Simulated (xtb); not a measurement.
# SiH2Se2 (SMILES [SiH2]1[Se][Se]1) at 3 levels

Wanted: a comparison of 3 runs (GFN-FF, GFN2-xTB, GFN1-xTB) of SiH2Se2. 

The results are computed with xtb 6.7.1.

2 further runs of the same task are left out: 2 set aside as unsound or not needed.

## Step 1: The system as given

The species is SiH2Se2 (5 atoms), meant as a singlet with charge 0. As SMILES, `[SiH2]1[Se][Se]1`. The coordinates come from a PBE0-D4/def2-TZVP relaxation.

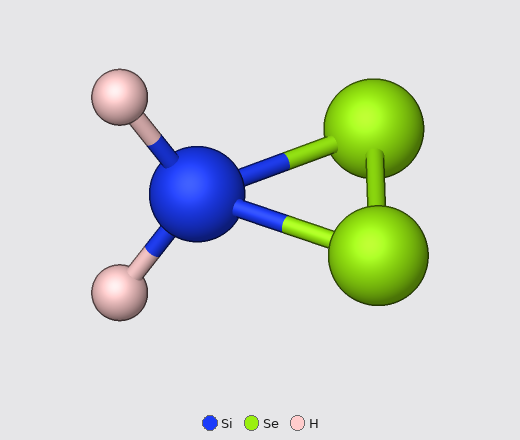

Viewed from a chosen angle; silicon blue, selenium green, hydrogen pink.

## Step 2: Energy and gradient at GFN-FF (run 1)

.CHRG

```
0
```

.UHF

```
0
```

input.xyz

```xyz
5

Si    -0.285700     0.210100    -0.219600
Se     0.766600    -0.161600     1.722700
Se     1.269100    -1.400500    -0.298800
H     -1.702600    -0.198700    -0.321300
H      0.002500     1.477000    -0.924400
```

The run is started by

```bash
$ xtb input.xyz --grad --gfnff > input.out
```

Output:

```text
* xtb version 6.7.1
[...]
         ::                     SUMMARY                     ::
         :::::::::::::::::::::::::::::::::::::::::::::::::::::
         :: total energy              -0.358342313308 Eh    ::
         :: gradient norm              0.019055097607 Eh/a0 ::
         ::.................................................::
         :: bond energy               -0.395380760587 Eh    ::
         :: angle energy               0.020626439774 Eh    ::
         :: torsion energy             0.000324376425 Eh    ::
         :: repulsion energy           0.023163069800 Eh    ::
         :: electrostat energy        -0.004221430779 Eh    ::
         :: dispersion energy         -0.002854007940 Eh    ::
         :: HB energy                  0.000000000000 Eh    ::
         :: XB energy                  0.000000000000 Eh    ::
         :: bonded atm energy          0.000000000000 Eh    ::
         :: external energy            0.000000000000 Eh    ::
         :: add. restraining           0.000000000000 Eh    ::
         :: total charge               0.000000000000 e     ::
[...]
molecular dipole:
                 x           y           z       tot (Debye)
 q only:       -0.417       0.317      -0.298       1.532
           -------------------------------------------------
          | TOTAL ENERGY               -0.358342313308 Eh   |
          | GRADIENT NORM               0.019055097607 Eh/α |
           -------------------------------------------------
########################################################################
[WARNING] Runtime exception occurred
-1- gfnff_setup: Could not read topology file.
########################################################################
[...]
```

Standard error:

```text
normal termination of xtb
```

Run time: 0.022 s. Hardware: 1 thread of Intel Xeon Platinum 8375C at 2.90GHz (Ice Lake), shared host.

## Step 3: Energy and forces at GFN2-xTB (run 2)

mol.xyz

```xyz
5

Si    -0.28570     0.21010    -0.21960
Se     0.76660    -0.16160     1.72270
Se     1.26910    -1.40050    -0.29880
H     -1.70260    -0.19870    -0.32130
H      0.00250     1.47700    -0.92440
```

The run is started by

```bash
$ xtb mol.xyz --grad --gfn2 --json > run.log 2> xtb.err
```

Output:

```text
* xtb version 6.7.1
[...]
          :  # basis functions                  32          :
[...]
          :  # electrons                        18          :
[...]
          :  Hamiltonian                  GFN2-xTB          :
[...]
          :  net charge                          0          :
          :  unpaired electrons                  0          :
[...]
   *** convergence criteria satisfied after 13 iterations ***
[...]
         ::                     SUMMARY                     ::
         :::::::::::::::::::::::::::::::::::::::::::::::::::::
         :: total energy              -9.154971288898 Eh    ::
         :: gradient norm              0.020027323443 Eh/a0 ::
         :: HOMO-LUMO gap              2.130384372953 eV    ::
         ::.................................................::
         :: SCC energy                -9.186181358400 Eh    ::
         :: -> isotropic ES            0.019140551984 Eh    ::
         :: -> anisotropic ES         -0.000084051915 Eh    ::
         :: -> anisotropic XC          0.002240940887 Eh    ::
         :: -> dispersion             -0.004053583957 Eh    ::
         :: repulsion energy           0.031210069502 Eh    ::
         :: add. restraining           0.000000000000 Eh    ::
         :: total charge               0.000000000000 e     ::
         :::::::::::::::::::::::::::::::::::::::::::::::::::::
[...]
         9        2.0000           -0.3715815             -10.1112 (HOMO)
        10                         -0.2932914              -7.9809 (LUMO)
[...]
          | TOTAL ENERGY               -9.154971288898 Eh   |
          | GRADIENT NORM               0.020027323443 Eh/α |
          | HOMO-LUMO GAP               2.130384372953 eV   |
           -------------------------------------------------
[...]
```

Standard error:

```text
normal termination of xtb
```

Run time: 0.034 s. Hardware: 1 thread of Intel Xeon Platinum 8375C at 2.90GHz (Ice Lake), shared host.

## Step 4: Energy and forces at GFN1-xTB (run 3)

geom.xyz

```xyz
5
H2Se2Si
Si    -0.28570     0.21010    -0.21960
Se     0.76660    -0.16160     1.72270
Se     1.26910    -1.40050    -0.29880
H     -1.70260    -0.19870    -0.32130
H      0.00250     1.47700    -0.92440
```

The run is started by

```bash
$ xtb geom.xyz --gfn 1 --json --grad > out.txt
```

Output:

```text
* xtb version 6.7.1
[...]
          :  # basis functions                  34          :
[...]
          :  # electrons                        18          :
[...]
          :  Hamiltonian                  GFN1-xTB          :
[...]
          :  net charge                          0          :
          :  unpaired electrons                  0          :
[...]
   *** convergence criteria satisfied after 11 iterations ***
[...]
         ::                     SUMMARY                     ::
         :::::::::::::::::::::::::::::::::::::::::::::::::::::
         :: total energy              -9.684969173476 Eh    ::
         :: gradient norm              0.042046279313 Eh/a0 ::
         :: HOMO-LUMO gap              3.001032202225 eV    ::
         ::.................................................::
         :: SCC energy                -9.717675790713 Eh    ::
         :: -> electrostatic           0.000993683120 Eh    ::
         :: repulsion energy           0.034718048063 Eh    ::
         :: dispersion energy         -0.002011430826 Eh    ::
         :: halogen bond corr.         0.000000000000 Eh    ::
         :: add. restraining           0.000000000000 Eh    ::
         :: total charge              -0.000000000000 e     ::
         :::::::::::::::::::::::::::::::::::::::::::::::::::::
[...]
         9        2.0000           -0.3638921              -9.9020 (HOMO)
        10                         -0.2536062              -6.9010 (LUMO)
[...]
          | TOTAL ENERGY               -9.684969173476 Eh   |
          | GRADIENT NORM               0.042046279313 Eh/α |
          | HOMO-LUMO GAP               3.001032202225 eV   |
           -------------------------------------------------
[...]
```

Standard error:

```text
normal termination of xtb
```

Run time: 0.03 s. Hardware: 1 thread of Intel Xeon Platinum 8375C at 2.90GHz (Ice Lake), shared host.

## Step 5: Overview of the runs

```csv
run,level,energy (Eh),dipole moment (D),dispersion energy (kJ/mol),largest force (eV/Å),wall time
1,GFN-FF,-0.358342,1.53,-7.49,0.680,0.022 s
2,GFN2-xTB,-9.154971,4.14,-10.64,0.814,0.034 s
3,GFN1-xTB,-9.684969,1.73,-5.28,1.430,0.03 s
```

## Step 6: What came out

| quantity | value |
| --- | --- |
| run 3: total energy | -9.68497 Eh |
| run 3: dipole moment | 1.73 D |
| run 3: HOMO energy | -9.90 eV |
| run 3: LUMO energy | -6.90 eV |
| run 3: HOMO–LUMO gap | 3.00 eV |
| run 3: dispersion energy | -5.28 kJ/mol |
| run 3: largest force on an atom | 1.430 eV/Å |

The dipole moment (its size) runs from 1.53 D (GFN-FF) to 4.14 D (GFN2-xTB). Force-field and semi-empirical energies have zeros of their own, so their totals don't compare. All runs together took 0.086 s, the longest 0.034 s.
